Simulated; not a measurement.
## CH4AlCl: geometry relaxation

The run: geometry relaxation of CH4AlCl. Method and program: r2SCAN0/def2-SV(P), RKS.

The geometry comes from this level: PBE0-D4/def2-TZVP. Figures and captions count atoms from 1; the log counts them from 0 in places.

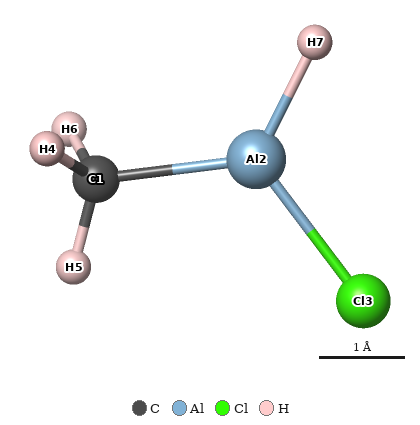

Fig. 1: The structure as given in the input (ball-and-stick view, seen at a tilt; atoms are numbered from 1 in the order of the input). Sticks mark near contacts. Bond lengths as drawn: Al–C 1.94 Å, Al–Cl 2.10 Å, Al–H 1.58 Å and C–H 1.09 to 1.10 Å.

### Input file
```yaml
crystal:
  periodic: [false, false, false]
  atoms:
    - {symbol: C, position_ang: [-0.712200, 0.523000, -0.285500]}
    - {symbol: Al, position_ang: [0.857100, -0.506700, 0.197600]}
    - {symbol: Cl, position_ang: [0.695700, -2.008100, 1.663900]}
    - {symbol: H, position_ang: [-0.538800, 1.590300, -0.112400]}
    - {symbol: H, position_ang: [-1.598400, 0.225700, 0.277700]}
    - {symbol: H, position_ang: [-0.932100, 0.413800, -1.352500]}
    - {symbol: H, position_ang: [2.289900, -0.306000, -0.434600]}
basis:
  gaussian:
    orbitals: def2-SV_P_.json
magnetization:
  spin_polarized: false
hamiltonian:
  xc: {name: r2SCAN0}
relax: {}
```

Run on 1 thread of Intel Xeon (Granite Rapids), 64 GiB of memory available, shared host.

Command:
```bash
dft run job.yaml --threads 1 --pin off --max-ram 2610MiB --events-out events.jsonl --progress --plain --runs-dir runs
```

### What the program printed
```
The last accepted step is kept in runs//last_step.txt (removed where the run ends without a failure and the disk answers)
Functional definition: r2SCAN0
  name "r2SCAN0"
  parameter a = 0.25
  parameter k0 = 0.174
  parameter k1 = 0.065
  parameter a1 = 4.9479
  exchange = (1 - a)*r2scan_x(k0 = k0, k1 = k1, a1 = a1) + a*exact_x
  correlation = r2scan_c
644 factors; integrals over basis functions are off by at most 3.5e-4 eV
mean field evaluation 1: about -20209.9711 eV, gradient 4.2e1 eV
mean field evaluation 2: about -20209.3554 eV, gradient 4.2e1 eV
mean field evaluation 4: about -20214.2019 eV, gradient 9.3e-1 eV
mean field evaluation 8: about -20214.2110 eV, gradient 5.8e-3 eV
mean field -20214.21099303 eV, -742.8585523096 hartree, gradient 7.6e-6 eV, S^2 0.000000; 0 other end points of the search recorded, 0 dependent functions left out
the calculation of the forces begins
reference -20214.21100083 eV, -742.8585525960 hartree; 20, 20 occupied and 38, 38 virtual orbitals, 644 factors
relax step   1: F+E_penalty+E_count = -20214.21099303 eV  Δ(F+E_penalty+E_count) = +0.000e0 eV  max|allowed force component| = 2.871e-1 eV/Å  Δτ_max = 0.0000 Å  (23 SCF iters, accepted)
these checks for a lower state are left out or cut short: starts, cluster_reference, orbital_swaps, neighbouring_geometries, increment
644 factors; integrals over basis functions are off by at most 3.5e-4 eV
mean field evaluation 16: about -20214.2141 eV, gradient 4.5e-1 eV
mean field -20214.21468250 eV, -742.8586878949 hartree, gradient 8.9e-6 eV, S^2 0.000000; 0 other end points of the search recorded, 0 dependent functions left out
the calculation of the forces begins
reference -20214.21469029 eV, -742.8586881815 hartree; 20, 20 occupied and 38, 38 virtual orbitals, 644 factors
relax step   2: F+E_penalty+E_count = -20214.21468250 eV  Δ(F+E_penalty+E_count) = -3.689e-3 eV  max|allowed force component| = 8.628e-2 eV/Å  Δτ_max = 0.0086 Å  (23 SCF iters, accepted)
these checks for a lower state are left out or cut short: starts, cluster_reference, orbital_swaps, neighbouring_geometries, increment
644 factors; integrals over basis functions are off by at most 3.5e-4 eV
mean field -20214.21498447 eV, -742.8586989922 hartree, gradient 7.4e-6 eV, S^2 0.000000; 0 other end points of the search recorded, 0 dependent functions left out
the calculation of the forces begins
reference -20214.21499227 eV, -742.8586992788 hartree; 20, 20 occupied and 38, 38 virtual orbitals, 644 factors
relax step   3: F+E_penalty+E_count = -20214.21498447 eV  Δ(F+E_penalty+E_count) = -3.020e-4 eV  max|allowed force component| = 5.405e-3 eV/Å  Δτ_max = 0.0033 Å  (22 SCF iters, accepted)
644 factors; integrals over basis functions are off by at most 3.5e-4 eV
mean field evaluation 32: about -20214.2059 eV, gradient 9.3e-1 eV
```

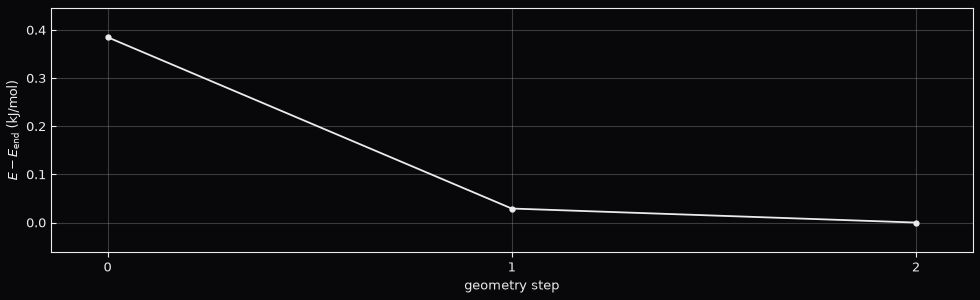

Fig. 2: Progress of the relaxation, step by step (the first geometry is step 0 here and step 1 in the log). The largest moves after the best rigid fit, 0.010 Å, are those of Cl3 and H4. By element the largest moves are Cl 0.010 Å, H 0.010 Å, Al 0.005 Å, C 0.003 Å. Among the contacts that change: C1–H5 1.091 → 1.100 Å, C1–H4 1.095 → 1.103 Å, Al2–Cl3 2.105 → 2.109 Å. The energy falls by 0.39 kJ/mol in 2 geometry steps. Largest force component: 0.29 eV/Å at the start, 0.0054 eV/Å at the end. (Atoms are counted from 1 in the order of the input.)

```
mean field -20214.21498447 eV, -742.8586989922 hartree, gradient 7.4e-6 eV, S^2 0.000000; 1 other end points of the search recorded, 0 dependent functions left out
the calculation of the forces begins
reference -20214.21499227 eV, -742.8586992788 hartree; 20, 20 occupied and 38, 38 virtual orbitals, 644 factors
Total energy: -20214.21499227 eV, -742.8586992788 hartree
Atom 0 at    -0.709740     0.522662    -0.285087 Å, force     0.005405    -0.002380     0.002038 eV/Å
Atom 1 at     0.860067    -0.509318     0.199869 Å, force    -0.002550    -0.000333     0.001219 eV/Å
Atom 2 at     0.701290    -2.014693     1.668299 Å, force     0.000210     0.000008    -0.000179 eV/Å
Atom 3 at    -0.542340     1.599223    -0.112905 Å, force    -0.001521     0.000766    -0.000905 eV/Å
Atom 4 at    -1.607186     0.227301     0.278303 Å, force     0.001625     0.000138    -0.000897 eV/Å
Atom 5 at    -0.935580     0.415603    -1.359412 Å, force    -0.001118     0.000959    -0.000883 eV/Å
Atom 6 at     2.294688    -0.308779    -0.434867 Å, force    -0.002051     0.000842    -0.000392 eV/Å
Dipole moment:    -0.119977     0.287677    -0.234032 e Å
```

### Trajectory as extended XYZ (Å, eV, eV/Å), 3 frames, from step=1 to step=3
```
7
Properties=species:S:1:pos:R:3:forces:R:3 step=1 energy=-20214.21099
C    -0.7122    0.5230   -0.2855    0.2871  -0.1588   0.0693
Al    0.8571   -0.5067    0.1976   -0.0042   0.0173  -0.0146
Cl    0.6957   -2.0081    1.6639   -0.0001  -0.0553   0.0515
H    -0.5388    1.5903   -0.1124    0.0129   0.2662   0.0343
H    -1.5984    0.2257    0.2777   -0.2527  -0.0632   0.1387
H    -0.9321    0.4138   -1.3525   -0.0784  -0.0124  -0.2611
H     2.2899   -0.3060   -0.4346    0.0354   0.0062  -0.0180
7
Properties=species:S:1:pos:R:3:forces:R:3 step=2 energy=-20214.21468
C    -0.7105    0.5232   -0.2858    0.0863  -0.0528   0.0282
Al    0.8585   -0.5090    0.1998    0.0063   0.0018  -0.0040
Cl    0.7002   -2.0141    1.6681   -0.0008  -0.0039   0.0037
H    -0.5411    1.5972   -0.1131    0.0006   0.0707   0.0090
H    -1.6040    0.2264    0.2784   -0.0722  -0.0118   0.0333
H    -0.9348    0.4155   -1.3581   -0.0229  -0.0032  -0.0698
H     2.2927   -0.3073   -0.4351    0.0027  -0.0009  -0.0005
7
Properties=species:S:1:pos:R:3:forces:R:3 step=3 energy=-20214.21498
C    -0.7097    0.5227   -0.2851    0.0054  -0.0024   0.0020
Al    0.8601   -0.5093    0.1999   -0.0026  -0.0003   0.0012
Cl    0.7013   -2.0147    1.6683    0.0002   0.0000  -0.0002
H    -0.5423    1.5992   -0.1129   -0.0015   0.0008  -0.0009
H    -1.6072    0.2273    0.2783    0.0016   0.0001  -0.0009
H    -0.9356    0.4156   -1.3594   -0.0011   0.0010  -0.0009
H     2.2947   -0.3088   -0.4349   -0.0021   0.0008  -0.0004
```

### Summary

```json
{"quantity": "outcome", "value": "converged"}
{"quantity": "total energy", "value": "−742.858699 hartree"}
{"quantity": "basis functions", "value": "58"}
{"quantity": "largest force", "value": "0.006 eV/Å"}
{"quantity": "SCF solution under orbital rotations", "value": "stable"}
{"quantity": "dipole moment", "value": "1.87 D"}
{"quantity": "wall time", "value": "7.8 s"}
{"quantity": "peak memory", "value": "0.18 GiB"}
```
